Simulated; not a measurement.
# Band gap in an electric field: 1T-SbSeI bilayer, AA

Runs of 1T-SbSeI bilayer, AA, by PBE; each point is a run of its own. Spin–orbit coupling is left out.

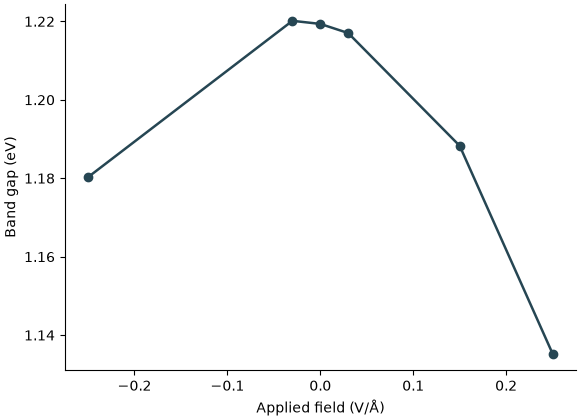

Without a field the gap is 1.22 eV; at 0.25 V/Å it is 1.14 eV.

| Applied field (V/Å) | Band gap (eV) |
| --- | --- |
| −0.25 | 1.18 |
| −0.03 | 1.22 |
| 0 | 1.22 |
| 0.03 | 1.22 |
| 0.15 | 1.19 |
| 0.25 | 1.14 |

Values given without a source come from calculations.

Measured cost of this study's runs, whether or not they are used above (PBE-D3(BJ), SbSeI, 6 atoms, k-mesh 12×12×1, cutoff 420 eV), all on 4 threads of Intel Xeon 6975P-C (Granite Rapids), shared host:

| run | runs | wall time |
| --- | --- | --- |
| SCF, bands and DOS | 2 | 20 to 22 s each |
| SCF and bands | 4 | 14 to 15 s each |
